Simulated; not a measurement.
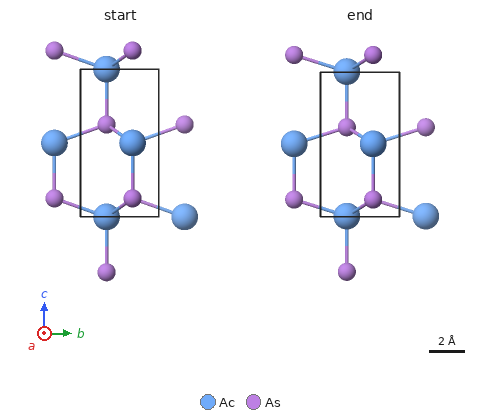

The structure of crystalline AcAs (built on the wurtzite type) (coarse preliminary run) before (left) and after (right) a relaxation, at one scale.

Style: ball-and-stick. Shown: the cell of the calculation, along the a axis.

Computed with DFT PBEsol, scalar-relativistic, plane waves, PAW. Set-up: plane-wave cutoff 600 eV; k-point mesh 4 × 4 × 2; occupations gaussian; smearing width 0.05 eV; no spin polarisation; cell relaxed at fixed volume; force threshold 0.04 eV/Å; at most 40 steps.

### What changed between the two?

The largest moves relative to the cell, 0.044 Å, are those of Ac and As atoms. Largest moves by element: As 0.044 Å, Ac 0.044 Å. The drawn cell changes at constant volume: a = b 5.266 → 5.324 Å (+1.1 %), c 8.624 → 8.438 Å (−2.2 %). Among the contacts that change: Ac–As 3.232 → 3.250 Å. Bond angles that change, for instance: Ac–As–Ac 109.6° → 107.5°, As–Ac–As 109.6° → 107.5°. The space group stays P6_3mc (No. 186). Over 1 accepted move (2 points after the start) the energy falls by 28.4 meV per cell of the calculation. Largest force component: 0.11 eV/Å at the start, 0.0063 eV/Å at the end. Pressure: −5.75 GPa at the start and −5.80 GPa at the end. The SCF was repeated once at an unchanged geometry on a basis and grid sized afresh for the cell, which shifted the energy by less than 0.05 meV per cell of the calculation at most. Cost: 16 s on 4 threads of Arm Neoverse V1, with other jobs on the host, peak memory 1 GiB.
